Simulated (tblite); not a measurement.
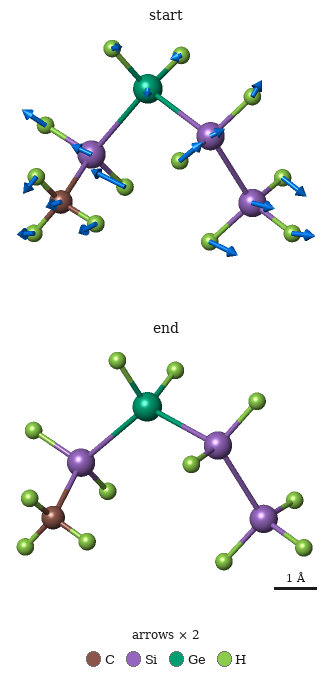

The structure of CH12GeSi3 before (top) and after (bottom) a relaxation, at one scale. The blue arrows give the displacements, 2 times their true length.

The picture is a ball-and-stick view, seen at a tilt.

Method: GFN2-xTB geometry optimisation, gas phase in tblite. 

### What changed between the two?

The energy falls by 7.89 kcal/mol in 73 geometry steps. An H atom moves most after the best rigid fit: 0.52 Å. By element the largest moves are H 0.52 Å, Si 0.32 Å, C 0.24 Å, Ge 0.12 Å. Near-neighbour distances that change, for instance: Si–Si 2.227 → 2.315 Å, Ge–Si 2.306 → 2.349 Å, Ge–H 1.556 → 1.518 Å, C–Si 1.862 → 1.899 Å. Bond angles that change, for instance: Si–Ge–Si 108.0° → 122.3°, H–Ge–H 110.2° → 98.0°, H–Si–H 110.0° → 104.4°. Cost: 2 s on 1 thread of Intel(R) Xeon(R) Processor @ 2.50GHz, with other jobs on the host.
